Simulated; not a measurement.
## SiNH$_{6}$Cl: molecular dynamics (part 1 of 3)

- system: SiNH$_{6}$Cl
- method: RKS PBE-D4/def2-SVP

It belongs to a series of runs on one base structure; here: dynamics from the highest image of the converged band. Figures and captions count atoms from 1; the log counts them from 0 in places.

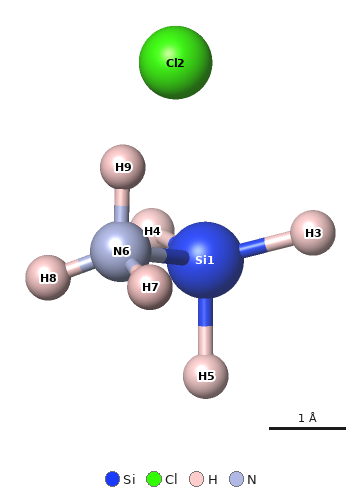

**Figure 1.** The structure as given in the input (ball-and-stick view, seen at a tilt; atoms are numbered from 1 in the order of the input). Bond lengths as drawn: H–N 1.03 to 1.11 Å, H–Si 1.49 to 1.53 Å and N–Si 1.91 Å.

## Input
```yaml
crystal:
  periodic: [false, false, false]
  atoms:
    - { symbol: Si, position_ang: [-0.310743, 0.075988, -0.116692] }
    - { symbol: Cl, position_ang: [0.242292, 0.683389, 2.457765] }
    - { symbol: H, position_ang: [0.748182, -0.947739, 0.112729] }
    - { symbol: H, position_ang: [-0.015509, 1.523979, -0.313088] }
    - { symbol: H, position_ang: [-0.960438, -0.350591, -1.43031] }
    - { symbol: "N", position_ang: [-1.875754, -0.230765, 0.942784] }
    - { symbol: H, position_ang: [-2.227854, -1.199237, 0.901412] }
    - { symbol: H, position_ang: [-2.651933, 0.409081, 0.713957] }
    - { symbol: H, position_ang: [-1.398743, 0.035893, 1.906443] }
basis:
  gaussian: { orbitals: def2-SVP }
hamiltonian:
  xc: pbe
  dispersion: d4
md:
  timestep: 0.5
  n_steps: 200
  ensemble: nve
  temperature: 100.0
  initial_velocities: maxwell_boltzmann
  seed: 8285
```

Command:
```bash
dft run input.yaml --threads 1 --pin off --max-ram 2048MiB --backend cpu --events-out ev --progress --plain --runs-dir out
```

## Log
```
Engine: dft, aarch64-unknown-linux-gnu
Functional definition: PBE
  parameter kappa = 0.804
  parameter beta = 0.06672455060314922
  exchange = pbe_x(kappa = kappa, mu = beta*pi^2/3)
  correlation = pbe_c(beta = beta)
911 factors; their error is unknown
mean field evaluation 1: about -21964.5903 eV, gradient 4.9e1 eV
mean field evaluation 2: about -21956.6461 eV, gradient 7.6e1 eV
mean field evaluation 4: about -21969.4328 eV, gradient 3.8e0 eV
mean field evaluation 8: about -21969.4712 eV, gradient 3.2e-2 eV
mean field evaluation 16: about -21969.4104 eV, gradient 2.1e-5 eV
mean field -21969.41035640 eV, -807.3609391964 hartree, gradient 2.1e-5 eV, S^2 0.000000; 0 other end points of the search recorded, 0 dependent functions left out
the calculation of the forces begins
reference -21969.41038762 eV, -807.3609403438 hartree; 22, 22 occupied and 58, 58 virtual orbitals, 911 factors
md step     0: t =     0.00 fs  T =   100.0 K  F+E_penalty+E_count = -21969.57631806 eV  E_kin = 0.090482 eV  conserved = -21969.48583606 eV  (25 SCF iters)
these checks for a lower state are left out or cut short: starts, cluster_reference, orbital_swaps, neighbouring_geometries, increment
911 factors; their error is unknown
mean field -21969.40793506 eV, -807.3608502139 hartree, gradient 7.6e-6 eV, S^2 0.000000; 0 other end points of the search recorded, 0 dependent functions left out
the calculation of the forces begins
reference -21969.40796635 eV, -807.3608513639 hartree; 22, 22 occupied and 58, 58 virtual orbitals, 911 factors
md step     1: t =     0.50 fs  T =    97.3 K  F+E_penalty+E_count = -21969.57384741 eV  E_kin = 0.088061 eV  conserved = -21969.48578638 eV  (29 SCF iters)
[... from here on the SCF iterations and repeated set-up lines of each step are left out, up to the last step ...]
md step     2: t =     1.00 fs  T =    89.6 K  F+E_penalty+E_count = -21969.56670357 eV  E_kin = 0.081037 eV  conserved = -21969.48566625 eV  (29 SCF iters)
md step     3: t =     1.50 fs  T =    78.7 K  F+E_penalty+E_count = -21969.55675381 eV  E_kin = 0.071237 eV  conserved = -21969.48551644 eV  (29 SCF iters)
md step     4: t =     2.00 fs  T =    67.4 K  F+E_penalty+E_count = -21969.54634843 eV  E_kin = 0.060968 eV  conserved = -21969.48538015 eV  (29 SCF iters)
md step     5: t =     2.50 fs  T =    57.9 K  F+E_penalty+E_count = -21969.53763765 eV  E_kin = 0.052346 eV  conserved = -21969.48529137 eV  (28 SCF iters)
md step     6: t =     3.00 fs  T =    51.7 K  F+E_penalty+E_count = -21969.53202582 eV  E_kin = 0.046757 eV  conserved = -21969.48526861 eV  (29 SCF iters)
md step     7: t =     3.50 fs  T =    49.3 K  F+E_penalty+E_count = -21969.52987488 eV  E_kin = 0.044563 eV  conserved = -21969.48531176 eV  (29 SCF iters)
md step     8: t =     4.00 fs  T =    49.9 K  F+E_penalty+E_count = -21969.53050780 eV  E_kin = 0.045105 eV  conserved = -21969.48540242 eV  (29 SCF iters)
md step     9: t =     4.50 fs  T =    51.9 K  F+E_penalty+E_count = -21969.53250770 eV  E_kin = 0.047000 eV  conserved = -21969.48550733 eV  (29 SCF iters)
md step    10: t =     5.00 fs  T =    53.8 K  F+E_penalty+E_count = -21969.53424814 eV  E_kin = 0.048661 eV  conserved = -21969.48558712 eV  (29 SCF iters)
md step    11: t =     5.50 fs  T =    54.0 K  F+E_penalty+E_count = -21969.53450960 eV  E_kin = 0.048900 eV  conserved = -21969.48560987 eV  (29 SCF iters)
md step    12: t =     6.00 fs  T =    52.4 K  F+E_penalty+E_count = -21969.53296392 eV  E_kin = 0.047396 eV  conserved = -21969.48556742 eV  (29 SCF iters)
md step    13: t =     6.50 fs  T =    49.5 K  F+E_penalty+E_count = -21969.53028912 eV  E_kin = 0.044806 eV  conserved = -21969.48548275 eV  (29 SCF iters)
md step    14: t =     7.00 fs  T =    46.9 K  F+E_penalty+E_count = -21969.52779918 eV  E_kin = 0.042395 eV  conserved = -21969.48540398 eV  (29 SCF iters)
md step    15: t =     7.50 fs  T =    45.7 K  F+E_penalty+E_count = -21969.52670689 eV  E_kin = 0.041328 eV  conserved = -21969.48537878 eV  (28 SCF iters)
md step    16: t =     8.00 fs  T =    46.4 K  F+E_penalty+E_count = -21969.52739738 eV  E_kin = 0.041971 eV  conserved = -21969.48542621 eV  (29 SCF iters)
md step    17: t =     8.50 fs  T =    48.2 K  F+E_penalty+E_count = -21969.52914028 eV  E_kin = 0.043617 eV  conserved = -21969.48552364 eV  (26 SCF iters)
md step    18: t =     9.00 fs  T =    49.5 K  F+E_penalty+E_count = -21969.53043419 eV  E_kin = 0.044815 eV  conserved = -21969.48561916 eV  (29 SCF iters)
md step    19: t =     9.50 fs  T =    48.8 K  F+E_penalty+E_count = -21969.52979434 eV  E_kin = 0.044132 eV  conserved = -21969.48566232 eV  (29 SCF iters)
md step    20: t =    10.00 fs  T =    45.2 K  F+E_penalty+E_count = -21969.52653514 eV  E_kin = 0.040907 eV  conserved = -21969.48562840 eV  (29 SCF iters)
md step    21: t =    10.50 fs  T =    39.4 K  F+E_penalty+E_count = -21969.52115586 eV  E_kin = 0.035627 eV  conserved = -21969.48552864 eV  (29 SCF iters)
md step    22: t =    11.00 fs  T =    32.9 K  F+E_penalty+E_count = -21969.51518478 eV  E_kin = 0.029785 eV  conserved = -21969.48539977 eV  (29 SCF iters)
md step    23: t =    11.50 fs  T =    28.0 K  F+E_penalty+E_count = -21969.51061848 eV  E_kin = 0.025332 eV  conserved = -21969.48528678 eV  (29 SCF iters)
md step    24: t =    12.00 fs  T =    26.5 K  F+E_penalty+E_count = -21969.50922024 eV  E_kin = 0.023994 eV  conserved = -21969.48522673 eV  (29 SCF iters)
md step    25: t =    12.50 fs  T =    29.5 K  F+E_penalty+E_count = -21969.51193102 eV  E_kin = 0.026692 eV  conserved = -21969.48523890 eV  (28 SCF iters)
md step    26: t =    13.00 fs  T =    36.7 K  F+E_penalty+E_count = -21969.51855508 eV  E_kin = 0.033233 eV  conserved = -21969.48532207 eV  (29 SCF iters)
md step    27: t =    13.50 fs  T =    46.8 K  F+E_penalty+E_count = -21969.52777849 eV  E_kin = 0.042324 eV  conserved = -21969.48545466 eV  (29 SCF iters)
md step    28: t =    14.00 fs  T =    57.4 K  F+E_penalty+E_count = -21969.53750823 eV  E_kin = 0.051908 eV  conserved = -21969.48560049 eV  (29 SCF iters)
md step    29: t =    14.50 fs  T =    66.0 K  F+E_penalty+E_count = -21969.54545172 eV  E_kin = 0.059736 eV  conserved = -21969.48571600 eV  (29 SCF iters)
md step    30: t =    15.00 fs  T =    70.8 K  F+E_penalty+E_count = -21969.54980617 eV  E_kin = 0.064044 eV  conserved = -21969.48576259 eV  (29 SCF iters)
md step    31: t =    15.50 fs  T =    70.9 K  F+E_penalty+E_count = -21969.54985972 eV  E_kin = 0.064138 eV  conserved = -21969.48572175 eV  (29 SCF iters)
md step    32: t =    16.00 fs  T =    67.0 K  F+E_penalty+E_count = -21969.54627022 eV  E_kin = 0.060664 eV  conserved = -21969.48560626 eV  (29 SCF iters)
md step    33: t =    16.50 fs  T =    61.2 K  F+E_penalty+E_count = -21969.54084625 eV  E_kin = 0.055384 eV  conserved = -21969.48546202 eV  (29 SCF iters)
md step    34: t =    17.00 fs  T =    55.8 K  F+E_penalty+E_count = -21969.53583404 eV  E_kin = 0.050484 eV  conserved = -21969.48534976 eV  (29 SCF iters)
md step    35: t =    17.50 fs  T =    52.7 K  F+E_penalty+E_count = -21969.53298787 eV  E_kin = 0.047674 eV  conserved = -21969.48531388 eV  (26 SCF iters)
md step    36: t =    18.00 fs  T =    52.5 K  F+E_penalty+E_count = -21969.53287892 eV  E_kin = 0.047518 eV  conserved = -21969.48536069 eV  (29 SCF iters)
md step    37: t =    18.50 fs  T =    54.5 K  F+E_penalty+E_count = -21969.53479690 eV  E_kin = 0.049341 eV  conserved = -21969.48545635 eV  (29 SCF iters)
md step    38: t =    19.00 fs  T =    57.2 K  F+E_penalty+E_count = -21969.53727015 eV  E_kin = 0.051723 eV  conserved = -21969.48554708 eV  (29 SCF iters)
md step    39: t =    19.50 fs  T =    58.9 K  F+E_penalty+E_count = -21969.53888192 eV  E_kin = 0.053292 eV  conserved = -21969.48559027 eV  (28 SCF iters)
md step    40: t =    20.00 fs  T =    59.0 K  F+E_penalty+E_count = -21969.53893356 eV  E_kin = 0.053361 eV  conserved = -21969.48557230 eV  (29 SCF iters)
md step    41: t =    20.50 fs  T =    57.7 K  F+E_penalty+E_count = -21969.53767154 eV  E_kin = 0.052163 eV  conserved = -21969.48550859 eV  (29 SCF iters)
md step    42: t =    21.00 fs  T =    56.0 K  F+E_penalty+E_count = -21969.53606336 eV  E_kin = 0.050632 eV  conserved = -21969.48543174 eV  (29 SCF iters)
md step    43: t =    21.50 fs  T =    55.2 K  F+E_penalty+E_count = -21969.53529966 eV  E_kin = 0.049925 eV  conserved = -21969.48537506 eV  (29 SCF iters)
md step    44: t =    22.00 fs  T =    56.3 K  F+E_penalty+E_count = -21969.53626168 eV  E_kin = 0.050898 eV  conserved = -21969.48536412 eV  (29 SCF iters)
md step    45: t =    22.50 fs  T =    59.4 K  F+E_penalty+E_count = -21969.53912591 eV  E_kin = 0.053719 eV  conserved = -21969.48540737 eV  (28 SCF iters)
md step    46: t =    23.00 fs  T =    63.8 K  F+E_penalty+E_count = -21969.54321905 eV  E_kin = 0.057722 eV  conserved = -21969.48549713 eV  (29 SCF iters)
md step    47: t =    23.50 fs  T =    68.0 K  F+E_penalty+E_count = -21969.54714395 eV  E_kin = 0.061535 eV  conserved = -21969.48560875 eV  (29 SCF iters)
md step    48: t =    24.00 fs  T =    70.1 K  F+E_penalty+E_count = -21969.54916451 eV  E_kin = 0.063457 eV  conserved = -21969.48570740 eV  (29 SCF iters)
md step    49: t =    24.50 fs  T =    68.5 K  F+E_penalty+E_count = -21969.54776750 eV  E_kin = 0.062013 eV  conserved = -21969.48575435 eV  (29 SCF iters)
md step    50: t =    25.00 fs  T =    62.5 K  F+E_penalty+E_count = -21969.54226934 eV  E_kin = 0.056549 eV  conserved = -21969.48572062 eV  (29 SCF iters)
md step    51: t =    25.50 fs  T =    52.7 K  F+E_penalty+E_count = -21969.53325501 eV  E_kin = 0.047653 eV  conserved = -21969.48560229 eV  (29 SCF iters)
md step    52: t =    26.00 fs  T =    41.1 K  F+E_penalty+E_count = -21969.52261741 eV  E_kin = 0.037187 eV  conserved = -21969.48543085 eV  (29 SCF iters)
md step    53: t =    26.50 fs  T =    30.7 K  F+E_penalty+E_count = -21969.51305667 eV  E_kin = 0.027790 eV  conserved = -21969.48526627 eV  (26 SCF iters)
md step    54: t =    27.00 fs  T =    24.3 K  F+E_penalty+E_count = -21969.50714301 eV  E_kin = 0.021969 eV  conserved = -21969.48517359 eV  (29 SCF iters)
md step    55: t =    27.50 fs  T =    23.3 K  F+E_penalty+E_count = -21969.50631762 eV  E_kin = 0.021127 eV  conserved = -21969.48519030 eV  (21 SCF iters)
md step    56: t =    28.00 fs  T =    27.7 K  F+E_penalty+E_count = -21969.51032490 eV  E_kin = 0.025020 eV  conserved = -21969.48530528 eV  (21 SCF iters)
md step    57: t =    28.50 fs  T =    35.3 K  F+E_penalty+E_count = -21969.51737998 eV  E_kin = 0.031914 eV  conserved = -21969.48546618 eV  (29 SCF iters)
md step    58: t =    29.00 fs  T =    43.5 K  F+E_penalty+E_count = -21969.52496756 eV  E_kin = 0.039360 eV  conserved = -21969.48560771 eV  (29 SCF iters)
md step    59: t =    29.50 fs  T =    49.9 K  F+E_penalty+E_count = -21969.53084508 eV  E_kin = 0.045162 eV  conserved = -21969.48568314 eV  (29 SCF iters)
md step    60: t =    30.00 fs  T =    53.2 K  F+E_penalty+E_count = -21969.53378033 eV  E_kin = 0.048101 eV  conserved = -21969.48567897 eV  (29 SCF iters)
md step    61: t =    30.50 fs  T =    53.2 K  F+E_penalty+E_count = -21969.53378047 eV  E_kin = 0.048168 eV  conserved = -21969.48561269 eV  (29 SCF iters)
md step    62: t =    31.00 fs  T =    51.2 K  F+E_penalty+E_count = -21969.53184079 eV  E_kin = 0.046322 eV  conserved = -21969.48551832 eV  (29 SCF iters)
md step    63: t =    31.50 fs  T =    48.6 K  F+E_penalty+E_count = -21969.52941801 eV  E_kin = 0.043986 eV  conserved = -21969.48543245 eV  (29 SCF iters)
md step    64: t =    32.00 fs  T =    46.9 K  F+E_penalty+E_count = -21969.52785468 eV  E_kin = 0.042472 eV  conserved = -21969.48538251 eV  (29 SCF iters)
md step    65: t =    32.50 fs  T =    47.0 K  F+E_penalty+E_count = -21969.52793420 eV  E_kin = 0.042551 eV  conserved = -21969.48538287 eV  (29 SCF iters)
md step    66: t =    33.00 fs  T =    48.9 K  F+E_penalty+E_count = -21969.52965861 eV  E_kin = 0.044229 eV  conserved = -21969.48542967 eV  (29 SCF iters)
md step    67: t =    33.50 fs  T =    51.7 K  F+E_penalty+E_count = -21969.53229850 eV  E_kin = 0.046794 eV  conserved = -21969.48550455 eV  (29 SCF iters)
md step    68: t =    34.00 fs  T =    54.3 K  F+E_penalty+E_count = -21969.53469168 eV  E_kin = 0.049115 eV  conserved = -21969.48557665 eV  (29 SCF iters)
md step    69: t =    34.50 fs  T =    55.4 K  F+E_penalty+E_count = -21969.53572899 eV  E_kin = 0.050116 eV  conserved = -21969.48561314 eV  (29 SCF iters)
md step    70: t =    35.00 fs  T =    54.5 K  F+E_penalty+E_count = -21969.53487587 eV  E_kin = 0.049286 eV  conserved = -21969.48559003 eV  (29 SCF iters)
md step    71: t =    35.50 fs  T =    52.0 K  F+E_penalty+E_count = -21969.53252829 eV  E_kin = 0.047020 eV  conserved = -21969.48550797 eV  (29 SCF iters)
md step    72: t =    36.00 fs  T =    49.3 K  F+E_penalty+E_count = -21969.52998507 eV  E_kin = 0.044587 eV  conserved = -21969.48539835 eV  (26 SCF iters)
md step    73: t =    36.50 fs  T =    48.2 K  F+E_penalty+E_count = -21969.52895010 eV  E_kin = 0.043637 eV  conserved = -21969.48531327 eV  (29 SCF iters)
md step    74: t =    37.00 fs  T =    50.2 K  F+E_penalty+E_count = -21969.53072376 eV  E_kin = 0.045422 eV  conserved = -21969.48530220 eV  (28 SCF iters)
md step    75: t =    37.50 fs  T =    55.4 K  F+E_penalty+E_count = -21969.53546635 eV  E_kin = 0.050086 eV  conserved = -21969.48538016 eV  (29 SCF iters)
md step    76: t =    38.00 fs  T =    62.4 K  F+E_penalty+E_count = -21969.54196715 eV  E_kin = 0.056449 eV  conserved = -21969.48551864 eV  (29 SCF iters)
md step    77: t =    38.50 fs  T =    69.0 K  F+E_penalty+E_count = -21969.54807951 eV  E_kin = 0.062420 eV  conserved = -21969.48565942 eV  (29 SCF iters)
md step    78: t =    39.00 fs  T =    72.8 K  F+E_penalty+E_count = -21969.55161149 eV  E_kin = 0.065867 eV  conserved = -21969.48574436 eV  (29 SCF iters)
md step    79: t =    39.50 fs  T =    72.4 K  F+E_penalty+E_count = -21969.55122140 eV  E_kin = 0.065479 eV  conserved = -21969.48574262 eV  (29 SCF iters)
md step    80: t =    40.00 fs  T =    67.7 K  F+E_penalty+E_count = -21969.54691208 eV  E_kin = 0.061254 eV  conserved = -21969.48565792 eV  (29 SCF iters)
md step    81: t =    40.50 fs  T =    60.2 K  F+E_penalty+E_count = -21969.53997827 eV  E_kin = 0.054455 eV  conserved = -21969.48552362 eV  (29 SCF iters)
md step    82: t =    41.00 fs  T =    52.1 K  F+E_penalty+E_count = -21969.53250133 eV  E_kin = 0.047116 eV  conserved = -21969.48538558 eV  (29 SCF iters)
md step    83: t =    41.50 fs  T =    45.7 K  F+E_penalty+E_count = -21969.52663568 eV  E_kin = 0.041349 eV  conserved = -21969.48528639 eV  (29 SCF iters)
md step    84: t =    42.00 fs  T =    42.7 K  F+E_penalty+E_count = -21969.52393479 eV  E_kin = 0.038681 eV  conserved = -21969.48525389 eV  (29 SCF iters)
md step    85: t =    42.50 fs  T =    43.8 K  F+E_penalty+E_count = -21969.52490465 eV  E_kin = 0.039609 eV  conserved = -21969.48529584 eV  (29 SCF iters)
md step    86: t =    43.00 fs  T =    48.1 K  F+E_penalty+E_count = -21969.52888595 eV  E_kin = 0.043489 eV  conserved = -21969.48539711 eV  (29 SCF iters)
md step    87: t =    43.50 fs  T =    53.9 K  F+E_penalty+E_count = -21969.53429252 eV  E_kin = 0.048769 eV  conserved = -21969.48552380 eV  (29 SCF iters)
md step    88: t =    44.00 fs  T =    59.1 K  F+E_penalty+E_count = -21969.53914640 eV  E_kin = 0.053514 eV  conserved = -21969.48563202 eV  (28 SCF iters)
md step    89: t =    44.50 fs  T =    62.0 K  F+E_penalty+E_count = -21969.54176792 eV  E_kin = 0.056087 eV  conserved = -21969.48568141 eV  (28 SCF iters)
md step    90: t =    45.00 fs  T =    61.6 K  F+E_penalty+E_count = -21969.54140035 eV  E_kin = 0.055749 eV  conserved = -21969.48565145 eV  (28 SCF iters)
```

The PBE-D4/def2-SVP dynamics run behind this (9 atoms in its input) needed 6.4 min of wall time on one thread of Arm Neoverse V2, with a peak memory of 0.11 GiB. The host was shared, and the program was a development build.
